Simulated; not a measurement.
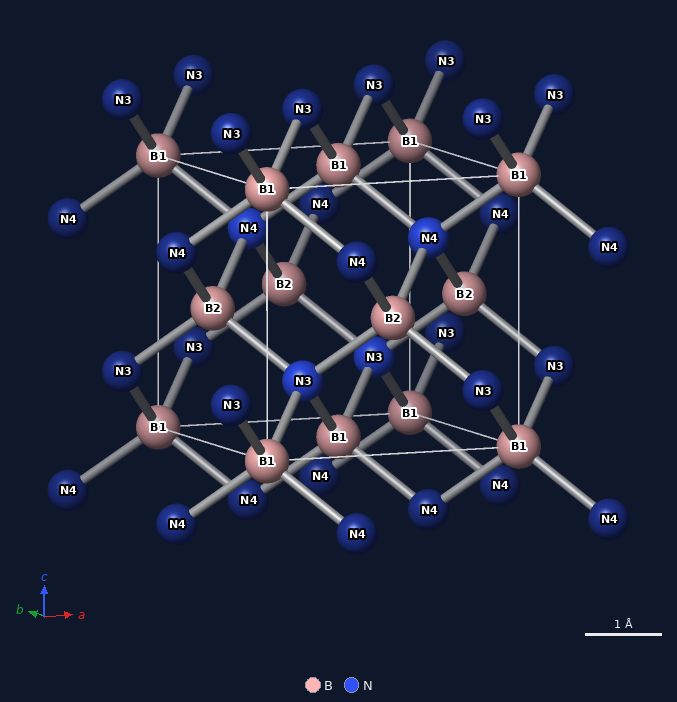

**Figure 1.** The input geometry (ball-and-stick view of the cell 2 times as large as that of the calculation, set on its symmetry axes, seen slightly off an axis; neighbours outside the cell are drawn fainter; atoms are numbered from 1 in the order of the input). Near neighbours in the crystal (not all of them lie inside the picture): B has 4 N at 1.57 Å; N has 4 B at 1.57 Å.

## Single-point calculation of BN

- system: BN (F-43m, 4 atoms in the cell)
- method: DFT, PBE, PAW with the program's default frozen-core files, scalar-relativistic, no spin polarisation

It belongs to a series of runs on one base structure; here: bulk in the slab's orientation, PAW files. Figures and captions count atoms from 1; the log counts them from 0 in places.

### The input
```yaml
crystal:
  lattice:
    - [-1.8123558154, 1.8123558154, 0.0]
    - [0.0, 0.0, 3.6247116308]
    - [1.8123558154, 1.8123558154, 0.0]
  atoms:
    - { symbol: B, position: [0.0, 0.0, 0.0] }
    - { symbol: B, position: [0.5, 0.5, 0.5] }
    - { symbol: "N", position: [0.0, 0.25, 0.5] }
    - { symbol: "N", position: [0.5, 0.75, 0.0] }
kpoints:
  mp_grid: { grid: [12, 8, 12] }
scf:
  occupations: { method: fermi_dirac, width: 0.02 }
hamiltonian:
  xc: pbe
  pseudopotentials: { kind: paw }
output:
  forces: true
  stress: true
  eigenvalues: true
```

Run on 1 thread of Intel Xeon (Granite Rapids), 64 GiB of memory available, shared host.

Command:
```bash
dft run input.yaml --threads 1 --pin off --max-ram 3584MiB --backend cpu --events-out ev --progress --plain --runs-dir out
```

### What the program printed
```
Engine: dft, x86_64-unknown-linux-gnu
Pseudopotentials: kind: paw
Pseudopotential: B, paw, valence charge 3, recommended cutoff 420 eV (normal), B.paw
Pseudopotential: N, paw, valence charge 5, recommended cutoff 420 eV (normal), N.paw
Functional definition: PBE
  parameter kappa = 0.804
  parameter beta = 0.06672455060314922
  exchange = pbe_x(kappa = kappa, mu = beta*pi^2/3)
  correlation = pbe_c(beta = beta)
Crystal: 4 atoms, lattice volume = 23.812 Å³
Basis set: ecut = 420 eV, 481 PW (Γ), exchange–correlation on 36×50×36 points (8 copies of the dense FFT grid, shifted against one another)
Bands: 12, of which v1, the nominal top of the filled ones, is band 8 counted from 1 (7 counted from 0)
Symmetry: 16 space group operations
Space group: F-43m (ITA 216), of the structure as read, at distance tolerance 2.9e-5 Å
k-points: 140 of 1152 (time reversal used)
Non-local potential: B, projectors of the file, l = 0: 2, l = 1: 2, l = 2: 1
Non-local potential: N, projectors of the file, l = 0: 2, l = 1: 2, l = 2: 1
PAW form: soft (Blöchl's): semilocal exchange-correlation on the pseudo side does not see the compensation charge
PAW one-centre angular grid: B, 110 points (default); XC on 64 Gauss nodes
PAW one-centre angular grid: N, 110 points (default); XC on 64 Gauss nodes
Initial density: superposition of atomic densities (neutral atoms: chi_scale 0, normalization atom), corrected by the library's trained network
Initial wavefunctions: pseudopotential atomic-orbital guess
Functional: x = pbe(κ = 0.804, μ = 0.2195149727645171), c = pbe(β = 0.06672455060314922)
SCF iter   1: F=—  HF=-1084.551307 eV  |F-HF|=—  |Δ(HF+E_count)|=         —  Δρ=1.62e-3  dr2=3.58e-4  ethr=1.77e-3  ⟨swp⟩=4.8  Hψ=9112  notcnv=0
preconditioner: auto → none  [insulator: Δε(μ)=4.467 eV  Ē_g=17.735 eV  σ=0.020 eV  W_gap=1.00  n_scr=6 (ndim 8)  ℏωp=30.4 eV  f_vac=0.000  D(μ)=0.00/eV (n_scr^D=0)  ε∞_Penn≈3.9]
SCF iter   2: F=—  HF=-1084.551599 eV  |F-HF|=—  |Δ(HF+E_count)|=   2.92e-4  Δρ=8.97e-4  dr2=5.67e-5  ethr=2.24e-6  ⟨swp⟩=2.0  Hψ=4124  notcnv=0
SCF iter   3: F=—  HF=-1084.551708 eV  |F-HF|=—  |Δ(HF+E_count)|=   1.09e-4  Δρ=4.09e-4  dr2=1.26e-5  ethr=3.55e-7  ⟨swp⟩=2.3  Hψ=2745  notcnv=0
SCF iter   4: F=—  HF=-1084.551740 eV  |F-HF|=—  |Δ(HF+E_count)|=   3.14e-5  Δρ=1.08e-4  dr2=1.05e-6  ethr=7.87e-8  ⟨swp⟩=2.8  Hψ=2824  notcnv=0
iter 5 did not close the SCF: its close was put off for the readings that it lacked (scf_convergence_deferred on its scf_iter line)
SCF iter   5: F=-1084.551742 eV  HF=-1084.551742 eV  |F-HF|=4.11e-8  |Δ(HF+E_count)|=   2.45e-6  Δρ=2.16e-5  dr2=4.69e-8  ethr=6.56e-9  ⟨swp⟩=2.4  Hψ=2720  notcnv=0
SCF iter   6: F=-1084.551742 eV  HF=-1084.551742 eV  |F-HF|=2.85e-10  |Δ(HF+E_count)|=   5.72e-8  Δρ=3.06e-6  dr2=6.45e-10  ethr=2.93e-10  ⟨swp⟩=2.0  Hψ=6021  notcnv=0
SCF 1 converged in 6 iterations: F = -1084.551742 eV  dr2 = 6.45e-10
  greatest PAW one-centre occupation: 0.786 electrons in one spin orbital (limit 2), on the N atom at site 3 (counted from 0), in its partial waves of l = 0
```

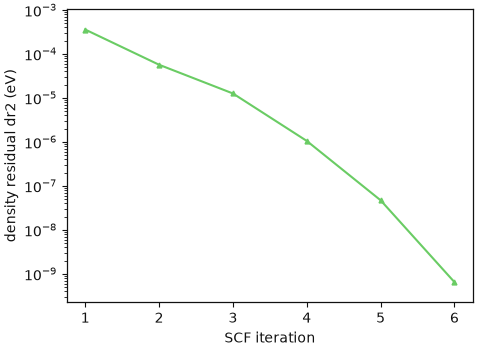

**Figure 2.** Convergence of the self-consistent field: density residual dr2 against the SCF iteration. The residual falls at every step.

```
SCF converged after 6 iterations
Free energy (F): -1084.551742 eV
Harris-Foulkes:  -1084.551742 eV  (|F-HF|=2.85e-10)
Internal energy: -1084.551742 eV  (E = F + TS)
E sigma→0 (E₀):  -1084.551742 eV
Fermi energy:    13.283568 eV
--- Per-component energies (eV) ---
  E_band       = 51.465599
  E_kinetic    = 370.281909
  E_local      = -352.184196  (includes V_loc(G=0)·N_el)
  E_nonlocal   = 113.033442
  E_hartree    = 98.634596
  E_xc         = -186.659130
  E_vxc        = -232.153354  (∫ρ·V_xc dr)
  E_paw        = -412.809697  (= ΣΔE_a)
  E_vpaw       = -44.781729  (= ΣTr[D̂ρ^β])
  E_aug_tail   = 0.000205  (compensation charges beyond the density's cutoff)
  E_ewald      = -714.848871
  E_smearing   = -0.000000  (= −TS)
  E_closure    = -0.000000  (closes the sum)
  Σ components = -1084.551742   (vs F -1084.551742, Δ=0.00e0)
--- Forces (eV/Å), atoms counted from 1 ---
  atom   1  B      0.00000000     0.00000000     0.00000000
  atom   2  B      0.00000000     0.00000000     0.00000000
  atom   3  N     -0.00000000    -0.00000000     0.00000000
  atom   4  N     -0.00000000    -0.00000000    -0.00000000
  max |Σ_I F_I| component: 1.11e-16 eV/Å
--- Stress (GPa, compression-positive) ---
       -0.007627       0.000000       0.000000
       -0.000000      -0.007627       0.000000
       -0.000000       0.000000      -0.006519
  P = ⅓ Tr σ = -0.0073 GPa (-0.073 kbar)
--- Band table (eV; the first three rows and the last of 140) ---
  k-point 0: bands = ["-9.0901", "-3.5537", "2.1860", "6.1860", "6.1860", "11.0505", "11.0505", "11.0505", "15.5134", "19.8428", "19.8428", "19.8428"]
  k-point 1: bands = ["-8.9779", "-3.5184", "2.2801", "5.6694", "6.2806", "10.5145", "10.7612", "11.0098", "15.9877", "19.9268", "19.9352", "20.1890"]
  k-point 2: bands = ["-8.6441", "-3.4494", "2.5586", "4.5262", "6.5600", "9.2213", "9.9885", "10.8747", "16.9681", "20.2120", "20.2278", "20.8790"]
  k-point 139: bands = ["-3.2498", "-3.2498", "3.4988", "3.4988", "4.1477", "4.1477", "4.6046", "4.6046", "20.6216", "20.6216", "24.2493", "24.2493"]
```

### Summary

| quantity | value |
| --- | --- |
| outcome | converged |
| space group (tolerance 0.01 Å) | F-43m (216) |
| electrons treated | 16 |
| free energy | −1084.5517 eV |
| Fermi energy | 13.284 eV |
| gap on the k-point mesh | 4.46 eV |
| pressure | −0.01 GPa |
| largest force (length of the vector) | under 0.001 eV/Å |
| wall time | 2 s |
| peak memory | 0.37 GiB |
